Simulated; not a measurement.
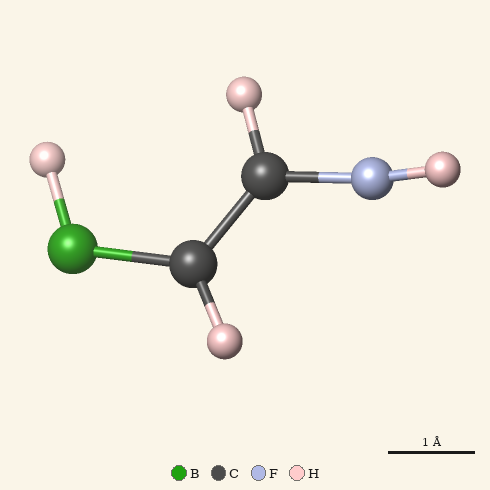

Starting geometry of the run.

The calculation was set up as follows.

```yaml
crystal:
  periodic: [false, false, false]
  atoms:
    - {symbol: B, position_ang: [-0.541746, 1.161723, -0.209657]}
    - {symbol: C, position_ang: [0.331954, 0.103301, 0.446706]}
    - {symbol: C, position_ang: [0.303077, -1.126351, -0.068816]}
    - {symbol: F, position_ang: [1.016180, -2.133903, 0.411061]}
    - {symbol: H, position_ang: [-1.214233, 0.855293, -1.153043]}
    - {symbol: H, position_ang: [1.558621, -2.839779, 0.599732]}
    - {symbol: H, position_ang: [0.976011, 0.278711, 1.303992]}
    - {symbol: H, position_ang: [-0.298368, -1.425629, -0.922215]}
basis:
  gaussian: {orbitals: def2-SVP}
hamiltonian: {xc: pbe, dispersion: d4}
relax: {f_tol: 0.03, max_steps: 250}
```

Command:

```sh
dft run in.yaml --threads 2 --pin off --events-out ev --progress --plain --max-ram 4352MiB
```

Result (its end):

```
850 factors; their error is unknown
mean field -5519.26396930 eV, -202.8292097804 hartree, gradient 1.8e-5 eV, S^2 0.000000; 1 other end points of the search recorded, 0 dependent functions left out
the calculation of the forces begins
reference -5519.26399740 eV, -202.8292108128 hartree; 15, 15 occupied and 61, 61 virtual orbitals, 850 factors
Total energy: -5519.36563427 eV, -202.8329458990 hartree
Atom 0 at    -0.419053     0.694051    -0.597907 Å, force     0.000837    -0.001109     0.000229 eV/Å
Atom 1 at     0.392703     0.022007     0.452082 Å, force     0.006109     0.003737     0.006365 eV/Å
Atom 2 at    -0.415929    -0.766616    -0.315916 Å, force    -0.004859    -0.007053    -0.004103 eV/Å
Atom 3 at     1.509391    -2.752553     0.910635 Å, force    -0.000603    -0.025036     0.026334 eV/Å
Atom 4 at    -0.801392     1.665421    -1.192773 Å, force     0.000651    -0.001987     0.001318 eV/Å
Atom 5 at     1.458672    -2.075710     0.268558 Å, force    -0.001932     0.029004    -0.027697 eV/Å
Atom 6 at     1.097978    -0.084321     1.291020 Å, force     0.000221     0.001490    -0.000940 eV/Å
Atom 7 at    -0.690875    -1.828913    -0.407938 Å, force    -0.000424     0.000954    -0.001506 eV/Å
Dipole moment:     0.005902     0.109376    -0.118640 e Å
```

Time and hardware: the calculation behind this (8 atoms in its input) took 52 s of wall time on 2 threads of Arm Neoverse V1. The host was shared, so the time is rough. The program was a development build.
